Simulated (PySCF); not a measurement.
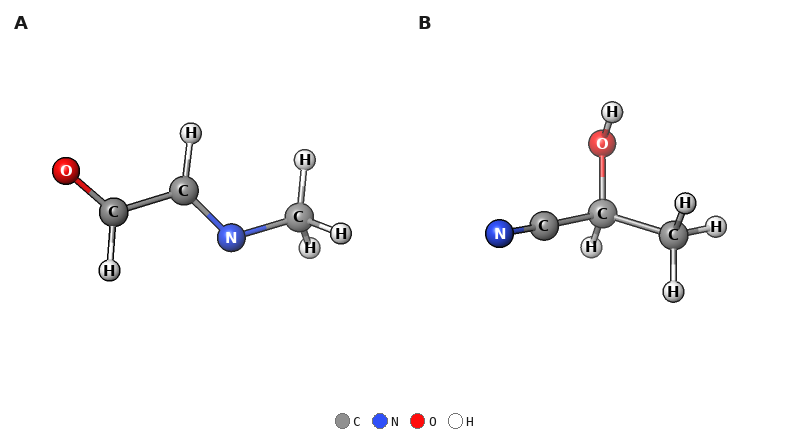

Depth is shown by fading: the farther an atom, the more it takes the colour of the background. Computed geometry: PBE0-D3(BJ)/def2-SVP optimisation. No frequency run is at hand to confirm it as a minimum.

Are A and B the same structure? If not, how do they differ?

Answer. No. They are constitutional isomers of C3H5NO: A is C/N=C/C=O, B is C[C@H](O)C#N

Time and hardware: of two timed runs behind this (PBE0-D3(BJ)/def2-SVP geometry optimisation; inputs of 10 atoms), the shorter took 20 s of wall time and the longer 24 s, on one thread (processor not recorded).
